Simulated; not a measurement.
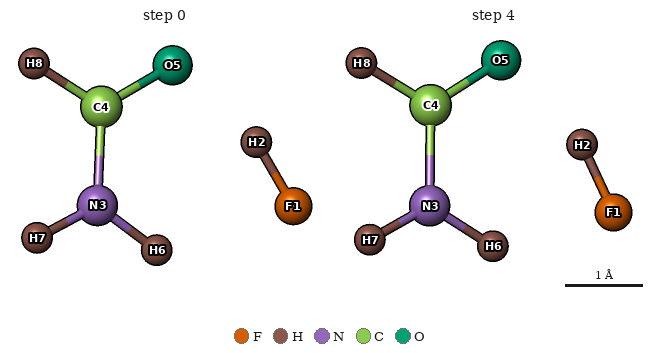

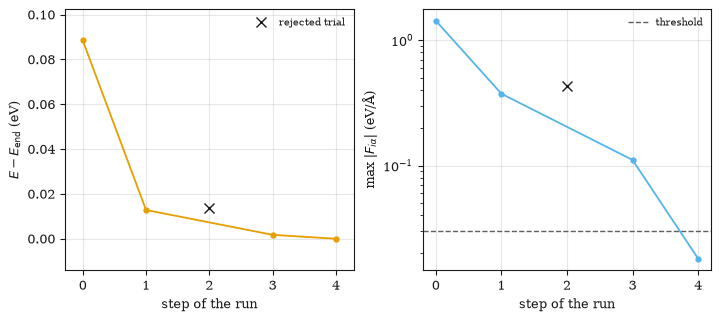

First and last geometry of a relaxation of CH₄FNO (coarse preliminary run), with the history of the run. The picture is a ball-and-stick view, seen at a tilt.

The calculation used RKS PBE-D4/def2-SVP.

Input
```yaml
crystal:
  periodic: [false, false, false]
  atoms:
    - {symbol: F, position_ang: [-0.149000, -0.678400, -2.134100]}
    - {symbol: H, position_ang: [0.315500, 0.042100, -1.659100]}
    - {symbol: N, position_ang: [-0.427800, -0.439300, 0.735400]}
    - {symbol: C, position_ang: [0.353800, 0.620400, 0.549500]}
    - {symbol: O, position_ang: [0.803200, 0.964500, -0.527800]}
    - {symbol: H, position_ang: [-0.687100, -0.997300, -0.069500]}
    - {symbol: H, position_ang: [-0.792100, -0.693300, 1.637700]}
    - {symbol: H, position_ang: [0.583400, 1.181200, 1.467900]}
basis:
  gaussian: {orbitals: def2-SVP}
hamiltonian: {xc: pbe, dispersion: d4}
relax: {f_tol: 0.03, max_steps: 250}
```

Launched with:
```bash
dft run in.yaml --threads 4 --pin off --events-out ev --progress --plain --max-ram 9574MiB
```

### Did the run converge, and what did it change?

It converged. The energy falls by 0.088 eV in 3 accepted moves (4 points after the start). Largest force component: 1.4 eV/Å at the start, 0.018 eV/Å at the end. The line search rejected the trial step at point 2 of the run, counted from 0. The largest move after the best rigid fit is that of F1, 0.17 Å. By element the largest moves are F 0.17 Å, H 0.13 Å, O 0.07 Å, N 0.05 Å, C 0.02 Å. Some distances before and after: C4–O5 1.217 → 1.241 Å, N3–H6 1.013 → 1.036 Å, C4–H8 1.100 → 1.121 Å, N3–C4 1.330 → 1.346 Å. Among the angles between lasting bonds that change: H6–N3–H7 118.7° → 122.3°, C4–N3–H6 118.6° → 116.0°. Cost: 3.9 s on 4 threads of Arm Neoverse V2, with other jobs on the host.

```
step  E − E(0), eV  largest force component, eV/Å      note
   0        0.0000                         1.4340          
   1       -0.0756                         0.3746          
   2       -0.0746                         0.4348  rejected
   3       -0.0867                         0.1109          
   4       -0.0885                         0.0181
```
